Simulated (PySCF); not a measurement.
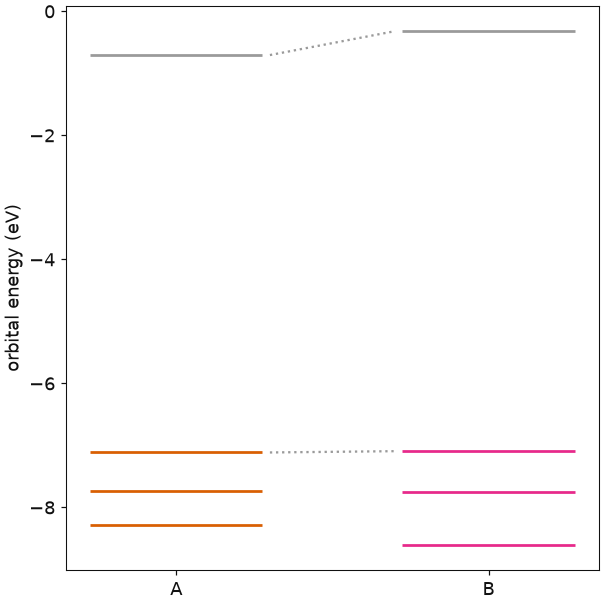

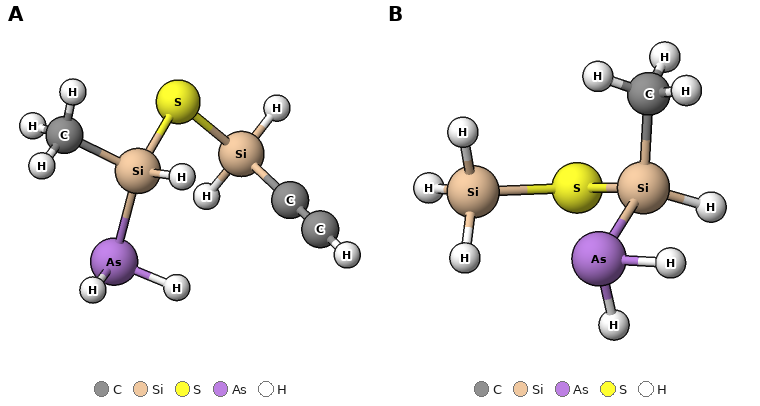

Related molecules: A is C₃H₉AsSSi₂, SMILES C#C[SiH2]S[Si@@H](C)[AsH2]; B is CH₉AsSSi₂, SMILES C[Si@@H]([AsH2])S[SiH3]. Frontier orbital energies, PBE0/def2-SVPD with PySCF, at a GFN2-xTB geometry (no frequency check); drawn are at most three filled levels and, in grey, the LUMO with any level within 0.03 eV of it; dotted lines join the HOMOs and the LUMOs.

What does the change do to the frontier levels?

From A to B the HOMO hardly moves and the LUMO rises by 0.38 eV, so the separation goes from 6.41 to 6.77 eV.

Caveats, for all or some of the runs: one conformer of a flexible molecule; the tight-binding geometry is rougher than a DFT one and adds to the error.

Run times: of two timed runs behind this (TDDFT PBE0/def2-SVPD; inputs of 14 to 16 atoms), the shorter took 40 s of wall time and the longer 53 s, on one thread of Arm Neoverse V1 or Arm Neoverse V2. The hosts were shared with other jobs, which can slow a run.
